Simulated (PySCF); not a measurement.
Atomic calculation, with input and output: Re⁻

Re⁻, configuration 1s2 2s2 2p6 3s2 3p6 3d10 4s2 4p6 4d10 4f14 5s2 5p6 5d6 6s2, multiplicity 5. Computed at this level: unrestricted PBE, aug-cc-pVDZ-PP with ECP60, scalar-relativistic core potential (PySCF).

**Input**
```python
from pyscf import gto, scf, dft, mp, cc
mol = gto.M(atom="Re 0 0 0", charge=-1, spin=4, symmetry="D2h",
            basis="aug-cc-pVDZ-PP",
            ecp="aug-cc-pVDZ-PP")
mf = dft.UKS(mol, xc="PBE")
mf.irrep_nelec = {'Ag': (4, 2), 'B1g': (1, 1), 'B2g': (1, 0), 'B3g': (1, 0), 'B1u': (1, 1), 'B2u': (1, 1), 'B3u': (1, 1)}
mf.kernel()
```

The script is an equivalent of what the driver set up; the driver started from orbitals of its own, so the log can be shorter than this script's would be, and it computed the properties (radii, ⟨L²⟩, response) afterwards. It held the occupations shell by shell, which the script's counts by irreducible representation don't always enforce.

**Output (extracts)**
```
damping factor = 0
level_shift factor = 0
DIIS = <class 'pyscf.scf.diis.CDIIS'>
diis_start_cycle = 1
diis_space = 10
diis_damp = 0
SCF conv_tol = 1e-09
SCF conv_tol_grad = None
number electrons alpha = 10  beta = 6
XC functionals = PBE
    J. P. Perdew, K. Burke, and M. Ernzerhof.,  Phys. Rev. Lett. 77, 3865 (1996)
    J. P. Perdew, K. Burke, and M. Ernzerhof.,  Phys. Rev. Lett. 78, 1396 (1997)
    J. P. Perdew, K. Burke, and M. Ernzerhof.,  Phys. Rev. Lett. 77, 3865 (1996)
    J. P. Perdew, K. Burke, and M. Ernzerhof.,  Phys. Rev. Lett. 78, 1396 (1997)
cycle= 1 E= -78.5047586385228  delta_E= -0.0226  |g|= 0.0341  |ddm|= 0.809
cycle= 2 E= -78.5035384548491  delta_E= 0.00122  |g|= 0.0538  |ddm|= 0.14
cycle= 3 E= -78.5050748942583  delta_E= -0.00154  |g|= 0.0192  |ddm|= 0.119
cycle= 4 E= -78.5054066309464  delta_E= -0.000332  |g|= 0.00246  |ddm|= 0.0484
cycle= 5 E= -78.5054130036967  delta_E= -6.37e-06  |g|= 0.000104  |ddm|= 0.00565
cycle= 6 E= -78.5054130491915  delta_E= -4.55e-08  |g|= 0.000104  |ddm|= 0.00114
cycle= 7 E= -78.5054130593596  delta_E= -1.02e-08  |g|= 3.61e-06  |ddm|= 0.000244
cycle= 8 E= -78.5054130593743  delta_E= -1.47e-11  |g|= 2.17e-07  |ddm|= 8.95e-06
converged SCF energy = -78.5054130593743  <S^2> = 6.072814  2S+1 = 5.0290412
```

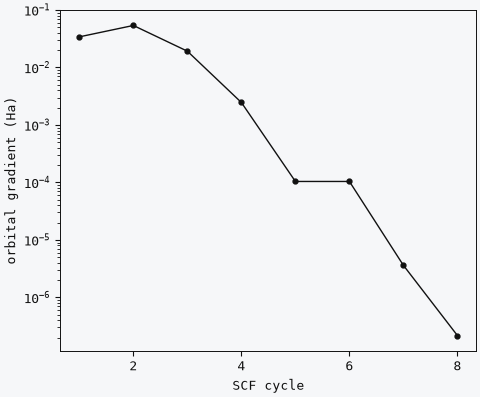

Fig. 1: Convergence: orbital gradient against the SCF cycle. The residual falls almost steadily, with no more than small rises or pauses. It goes from 0.034 to 2.2×10⁻⁷ in 8 steps.

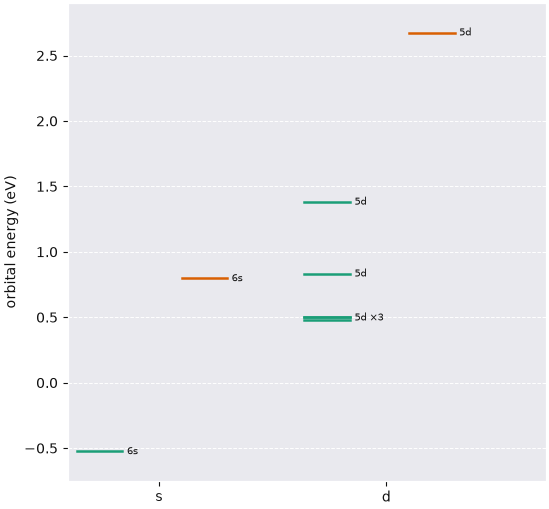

Fig. 2: Orbital energies of the mean field, from the top down to −0.526 eV, by angular momentum, α spin at the left of each column and β at the right; ×n counts the orbitals under one label. Empty levels that the record names by l alone aren't drawn. The highest filled orbital is 5d β at 2.67 eV, the lowest empty one p β at 2.42 eV. A filled level above zero isn't a property of the atom (see the remarks).

**Summary**

```tsv
quantity	value
outcome	converged; a filled orbital lies above zero
total energy (valence electrons, under a core potential)	−78.505413 hartree
⟨S²⟩	6.073
⟨L²⟩	6.03
SCF iterations	8
hardware	1 CPU thread, shared host
CPU time	1.1 s (integrals apart)
```

**Remarks**

The highest filled orbital (5d, 2.67 eV) lies above zero. That is common for anions, where the functional's self-interaction leaves the outer electrons unbound; only the finite basis holds them, so such levels depend on it. The driver held the occupations shell by shell, and empty p levels lie below the filled 5d.
